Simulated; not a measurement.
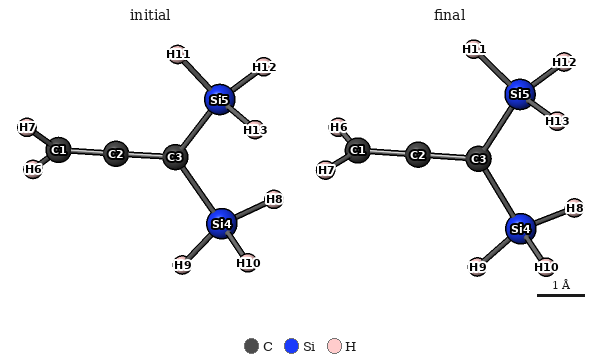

The structure of C$_{3}$H$_{8}$Si$_{2}$ before (left) and after (right) a relaxation, at one scale.

A ball-and-stick model, seen at a tilt.

The run was meant to prepare an end point of a later path (hydrogen shift) calculation, from a guessed geometry; whether the relaxed structure still is that end point isn't judged here.

The calculation used RKS BHLYP-D4/def2-SVP. (no spin polarisation; force threshold 0.02 eV/Å; at most 50 steps)

> Describe what moved and what it gained.

The largest moves after the best rigid fit, 0.91 Å, are those of H6 and H7. Largest moves by element: H 0.91 Å, Si 0.12 Å, C 0.08 Å. Near-neighbour distances that change, for instance: Si4–H9 1.546 → 1.479 Å, C1–C2 1.238 → 1.302 Å, Si4–H10 1.423 → 1.483 Å, C1–H6 1.144 → 1.086 Å. Among the angles between lasting bonds that change: Si4–C3–Si5 114.4° → 122.4°, C3–Si4–H10 115.8° → 109.9°, H8–Si4–H9 104.6° → 109.9°. After 7 geometry steps the energy has fallen by 149.1 kJ/mol. The largest force component goes from 5.8 to 0.01 eV/Å. The run took 25 s on 2 threads of Arm Neoverse V2, on a shared host, peak memory 0.28 GiB.
